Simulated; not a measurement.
# How the lattice of TiTe₂ takes up heat

A single layer of TiTe₂ with a hexagonal cell, 3.6 Å from its lowest to its highest nuclei, a = 3.610 Å in the plane. The phonons behind the curve were computed with LDA from force constants that density-functional perturbation theory gave on 4 × 4 × 1 wavevectors (a plane-wave cutoff of 420 eV and 20 × 20 × 1 k-points).

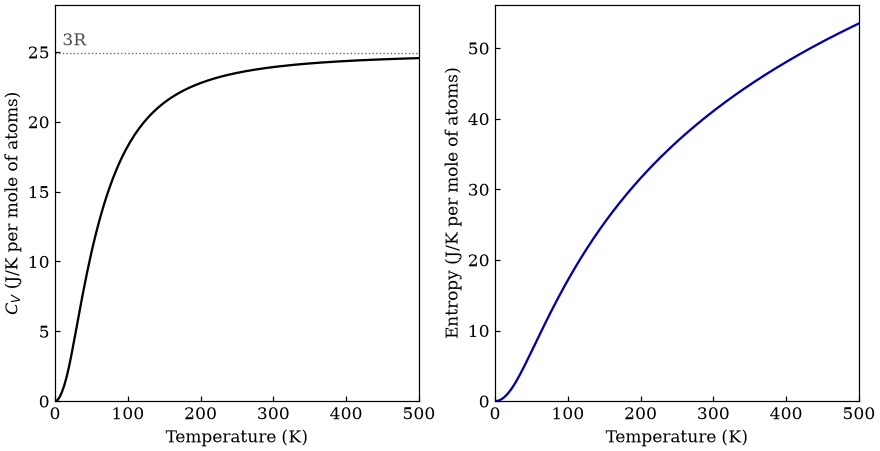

At 300 K the heat capacity is 23.9 J/K per mole of atoms, 96 % of the classical 3R = 24.9. Half of 3R is reached at 59 K and 90 % at 185 K. The highest phonon frequency is 278 cm⁻¹, which corresponds to 400 K: far below that temperature the stiffest modes are hardly excited. The vibrational entropy at 300 K is 41.0 J/K per mole of atoms. The calculation is harmonic and at constant volume, so a measured heat capacity at constant pressure lies somewhat higher at high temperature.

The run (DFPT phonons, LDA, TiTe2, 3 atoms, k-mesh 20×20×1, cutoff 420 eV, q-mesh 4×4×1) took 25 min on 4 threads of Arm Neoverse V1, shared host.
